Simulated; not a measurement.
Input file:

```
crystal:
  periodic: [false, false, false]
  atoms:
    - {symbol: C, position_ang: [0.964569, 0.125755, 1.666630]}
    - {symbol: C, position_ang: [0.373865, 0.213988, 0.483043]}
    - {symbol: S, position_ang: [-0.601087, -1.063895, -0.194264]}
    - {symbol: C, position_ang: [-1.069858, -0.333084, -1.727975]}
    - {symbol: O, position_ang: [-0.759098, 0.752971, -2.123808]}
    - {symbol: H, position_ang: [1.558792, 0.951829, 2.037498]}
    - {symbol: H, position_ang: [0.881713, -0.751468, 2.297906]}
    - {symbol: H, position_ang: [0.449568, 1.086639, -0.157646]}
    - {symbol: H, position_ang: [-1.709964, -1.029134, -2.298584]}
basis:
  gaussian: {orbitals: def2-TZVPP}
hamiltonian: {xc: pbe0, dispersion: d4}
output: {orbitals: {seedname: orbitals}}
```

Launched as:

```sh
dft run in.yaml --threads 2 --pin off --events-out ev --progress --plain --max-ram 4352MiB
```

Geometry: PBE0-D4/def2-TZVP.

Level of theory: RKS PBE0-D4/def2-TZVPP.

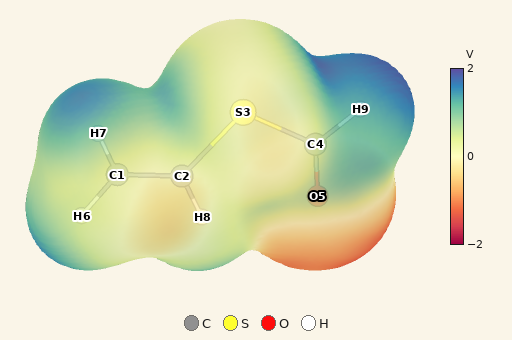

C3H4OS. The molecular electrostatic potential painted on the density surface at 0.004 e/bohr³, seen at a tilt; red is negative and blue positive.

**Describe the electrostatic potential map.**

The most negative region (about −1.5 V, or −35 kcal/mol for a unit charge) lies over O5, the most positive (about +1.8 V, or +42 kcal/mol for a unit charge) over S3 and H9. O5 is a likely acceptor of a hydrogen bond.

Run time: the PBE0-D4/def2-TZVPP single point behind this (9 atoms in its input) needed 4.4 s on 2 threads of Arm Neoverse V1. The host was shared, and the program was a development build.
